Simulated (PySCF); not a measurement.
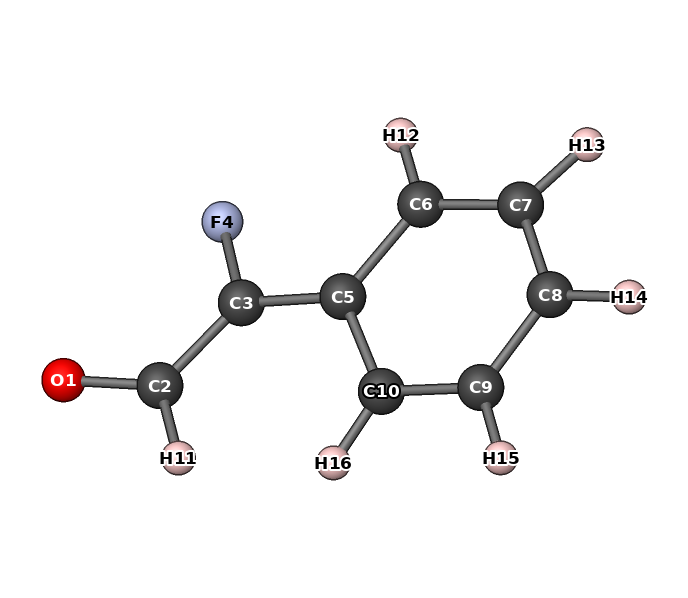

The questions are on isotropic NMR shieldings of the C atoms. The species has charge −1 and is a spin singlet. Geometry: a frame of a GFN2-xTB molecular-dynamics simulation, not a minimum. Method: GIAO PBE0/pcSseg-1 NMR shielding, non-relativistic, gas phase (PySCF 2.14.0).

List the isotropic NMR shieldings of the C atoms.

```tsv
atom	σ (ppm)
C2	19.1
C3	40.6
C5	41.4
C6	78.6
C7	58.2
C8	76.9
C9	56.1
C10	75.8
```

Time and hardware: the PBE0/pcSseg-1 NMR shielding run behind this (16 atoms in its input) took 95 s of wall time on one thread (processor not recorded).
